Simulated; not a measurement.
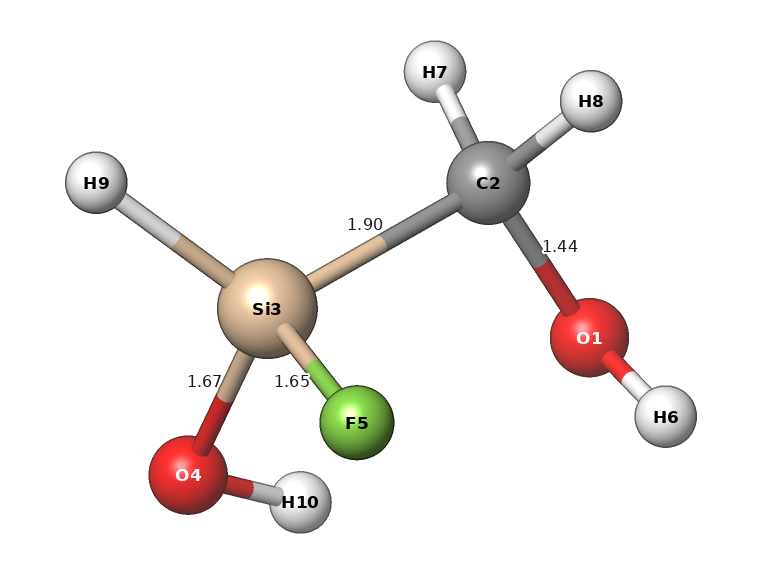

The numbers beside the sticks are distances in Å. Sticks don't show bond order. Computed geometry: PBE-D4/def2-SVP optimisation. No frequency run is at hand to confirm it as a minimum.

> Which of the marked bonds are single, double, triple or aromatic?

O1–C2 single; C2–Si3 single; Si3–O4 single; Si3–F5 single.

> Write the SMILES.

OC[Si@@H](O)F

Cost: a run of the calculation behind this (10 atoms in its input) took 16 s (wall time) on 4 threads of Arm Neoverse V1. The host was shared with other jobs. The program was a development build.
